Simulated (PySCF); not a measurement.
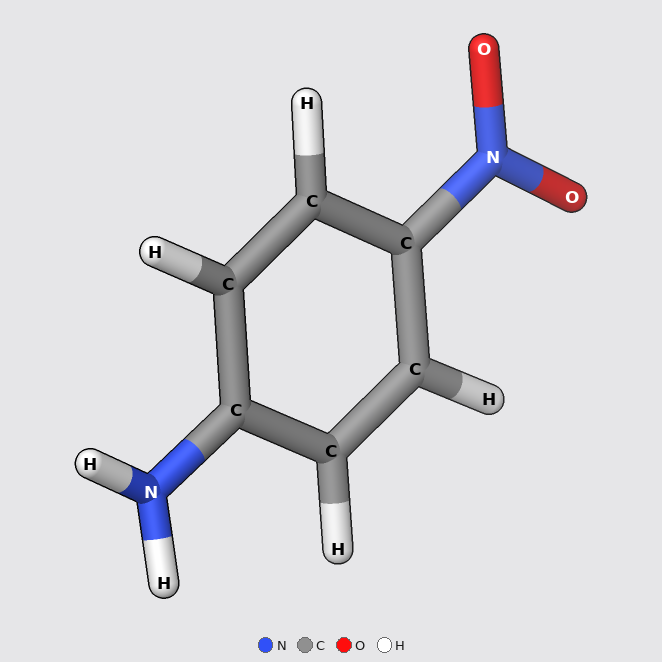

Computed geometry: GFN2-xTB optimisation. No frequency run is at hand to confirm it as a minimum. Properties computed with PBE0/pcSseg-1, gas phase (PySCF 2.14.0).

What does the calculation give?

The species is C₆H₆N₂O₂ (`Nc1ccc([N+](=O)[O-])cc1`).
- dipole moment: 7.62 D
- HOMO energy (Kohn–Sham orbital): −6.69 eV
- LUMO energy (Kohn–Sham orbital): −1.99 eV
- HOMO–LUMO gap: 4.70 eV

The PBE0/pcSseg-1 NMR shielding run behind this (16 atoms in its input) took 32 s on one thread (processor not recorded).
